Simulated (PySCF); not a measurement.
**Run report: C5H3F3S, NMR shielding calculation**

The run: NMR shielding calculation of C5H3F3S, SMILES FC(F)(F)c1ccsc1. Method and program: GIAO PBE0/pcSseg-1 NMR shielding, non-relativistic, gas phase (PySCF 2.14.0).

The geometry comes from this level: GFN2-xTB, MD frame at 625 fs, 300 K. It belongs to a series of runs on one base structure; here: MD frame at 625 fs, 300 K. Figures and captions count atoms from 1; the log counts them from 0 in places.

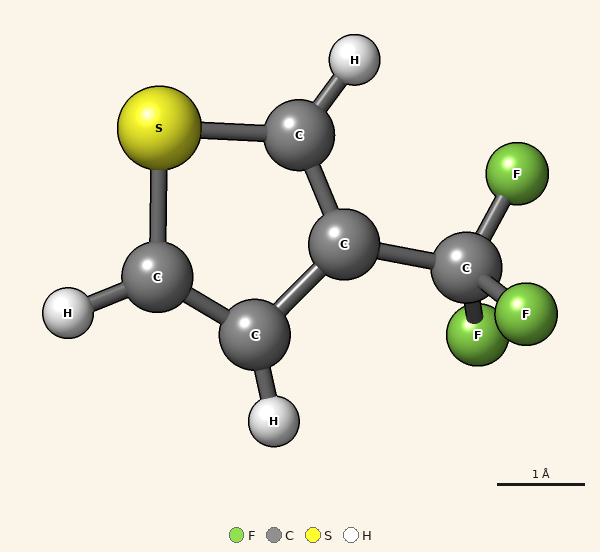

*The structure as given in the input (ball-and-stick view, seen at a tilt).*

Input file
```
{"job": {"kind": "nmr", "xc": "PBE0", "basis": "pcSseg-1", "pop": false}, "charge": 0, "multiplicity": 1}
F     -2.180900    -1.850500     1.386900
C     -2.070400    -0.574000     1.029000
F     -2.060800     0.003500     2.193800
F     -3.165900    -0.215000     0.348100
C     -0.841200    -0.243700     0.246600
C     -0.348100    -1.063900    -0.868200
C      0.806800    -0.474100    -1.229100
S      1.442600     0.775200    -0.237100
C      0.108400     0.600200     0.745600
H     -0.898600    -1.832400    -1.271000
H      1.521000    -0.799300    -2.027300
H     -0.136700     1.329100     1.505400
```

The first line tells a small driver script what to run in PySCF; the rest is the geometry in Å.

Run as:
```bash
OMP_NUM_THREADS=1 python <driver script> task.json out
```

What the program printed
```
coarse grid: 12176 points
cycle   1  E = -889.1215774030  dE =  1.908e+00  |g| = 8.724e-01  |ddm| = 3.588e+00
cycle   2  E = -889.0139691973  dE =  1.076e-01  |g| = 1.235e+00  |ddm| = 1.161e+00
cycle   3  E = -889.2506987729  dE = -2.367e-01  |g| = 5.088e-02  |ddm| = 6.880e-01
cycle   4  E = -889.2508109297  dE = -1.122e-04  |g| = 4.413e-02  |ddm| = 7.938e-02
cycle   5  E = -889.2512452873  dE = -4.344e-04  |g| = 1.005e-02  |ddm| = 4.886e-02
cycle   6  E = -889.2512693235  dE = -2.404e-05  |g| = 3.601e-03  |ddm| = 1.561e-02
cycle   7  E = -889.2512724417  dE = -3.118e-06  |g| = 7.853e-04  |ddm| = 3.938e-03
final grid: 118720 points
cycle   8  E = -889.3258512642  dE = -3.855e-05  |g| = 8.485e-03  |ddm| = 3.222e-02
cycle   9  E = -889.3258297832  dE =  2.148e-05  |g| = 1.264e-02  |ddm| = 2.069e-02
cycle  10  E = -889.3258677230  dE = -3.794e-05  |g| = 1.136e-03  |ddm| = 1.425e-02
cycle  11  E = -889.3258680040  dE = -2.810e-07  |g| = 4.844e-04  |ddm| = 1.586e-03
cycle  12  E = -889.3258680605  dE = -5.652e-08  |g| = 7.831e-05  |ddm| = 4.666e-04
cycle  13  E = -889.3258680615  dE = -1.036e-09  |g| = 3.132e-05  |ddm| = 9.231e-05
cycle  14  E = -889.3258680617  dE = -2.260e-10  |g| = 9.843e-06  |ddm| = 4.106e-05
```

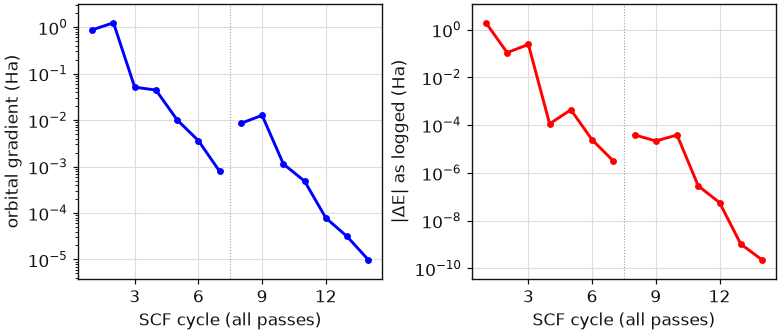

*Convergence of the self-consistent field: orbital gradient and size of the energy change against the SCF cycle. The dotted line marks the change from a coarse to the final integration grid.*

The first 7 cycles use a coarse grid, the final grid takes over at cycle 8, and the field converges after 14 cycles in all.

```
converged SCF energy = -889.3258680617

GIAO shielding tensors (ppm)
atom      isotropic    diamagn.    paramagn.     s11        s22        s33       span
  0 F      244.533     472.003    -227.470    170.720    224.796    338.084    167.364
  1 C       60.837     238.934    -178.097     50.524     62.464     69.524     18.999
  2 F      268.130     472.564    -204.435    207.518    262.060    334.811    127.293
  3 F      251.850     471.280    -219.430    168.955    251.487    335.108    166.153
  4 C       38.066     263.371    -225.305    -31.901     28.226    117.872    149.773
  5 C       56.750     250.363    -193.614    -30.265     36.393    164.121    194.386
  6 C       49.251     257.924    -208.673    -26.184     33.332    140.605    166.790
  7 S      320.369    1056.713    -736.344    122.748    330.338    508.022    385.274
  8 C       56.473     256.658    -200.185    -31.448     43.620    157.247    188.695
  9 H       24.448      32.434      -7.986     21.951     23.758     27.636      5.686
 10 H       24.219      28.611      -4.392     20.032     24.090     28.536      8.504
 11 H       24.311      31.336      -7.025     20.149     25.105     27.681      7.532
```

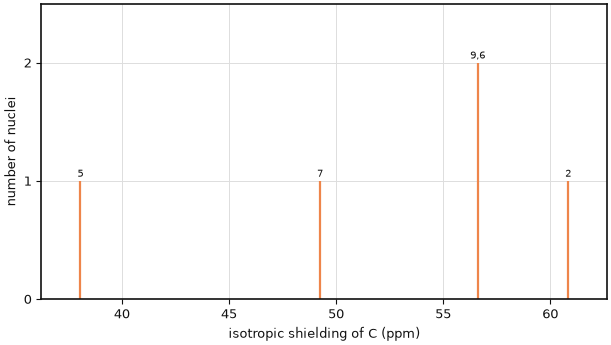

*Isotropic shieldings of the carbon nuclei in this fixed geometry, labelled by atom number; shielding grows to the right, so chemical shift grows to the left.*

The least shielded is C5 (38.1 ppm), the most shielded C2 (60.8 ppm).

Summary

| quantity | value |
| --- | --- |
| outcome | converged |
| total energy | −889.325868 hartree |
| HOMO | −7.56 eV |
| LUMO | −0.96 eV |
| dipole moment | 2.40 D |
| isotropic shielding, F | 244.5 to 268.1 ppm |
| isotropic shielding, C | 38.1 to 60.8 ppm |
| isotropic shielding, S | 320.4 ppm |
| isotropic shielding, H | 24.2 to 24.4 ppm |
| hardware | 1 CPU thread, shared host |
| wall time | 45 s |
| peak memory | 0.86 GiB |

Hardware: one thread of Intel Xeon at 2.5 GHz. The machine was shared with other jobs.
